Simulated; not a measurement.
# How the atoms of AlGa₃N₄ vibrate

AlGa₃N₄ in the trigonal space group P3m1. Drawn are three of the zone-centre modes. The arrows give direction and relative size of each atom's displacement. Modes computed with PBEsol by linear response, at the computed lattice constants.

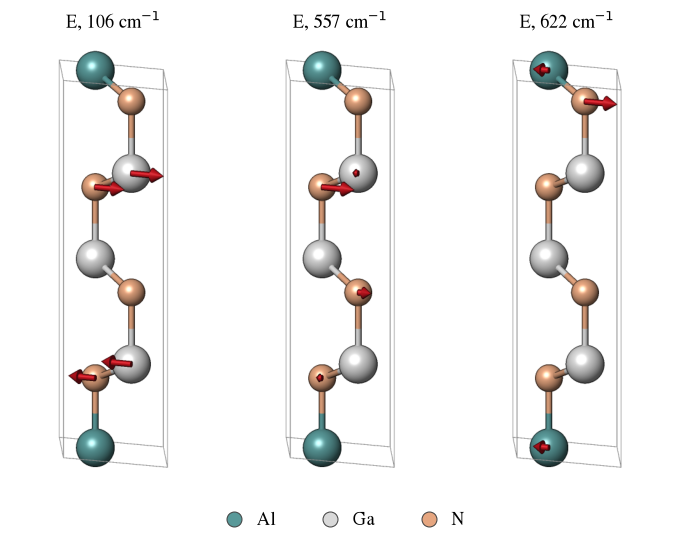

The E mode at 106 cm⁻¹ is twofold, so the motion can also point elsewhere; in it Ga has 86 % of the kinetic energy. The E mode at 557 cm⁻¹ is twofold, so the motion can also point elsewhere; in it only Ga and N atoms move. It is active in infrared absorption and Raman scattering. The E mode at 622 cm⁻¹ is twofold, so the motion can also point elsewhere; in it the Ga atoms stay at rest and the Al atom and the N atoms move. It is active in infrared absorption and Raman scattering. The electric field that a polar vibration sets up near the zone centre splits off a longitudinal mode at a higher frequency, which isn't drawn here.

The structure was drawn up for calculations; no measured crystal of this kind stands behind it.

The run (DFPT phonons and Raman tensors, PBEsol, AlGa3N4, 8 atoms, k-mesh 9×9×4, cutoff 420 eV) took 6.2 min on 8 threads of Intel Xeon Platinum 8259CL at 2.50GHz (Skylake/Cascade Lake), shared host.
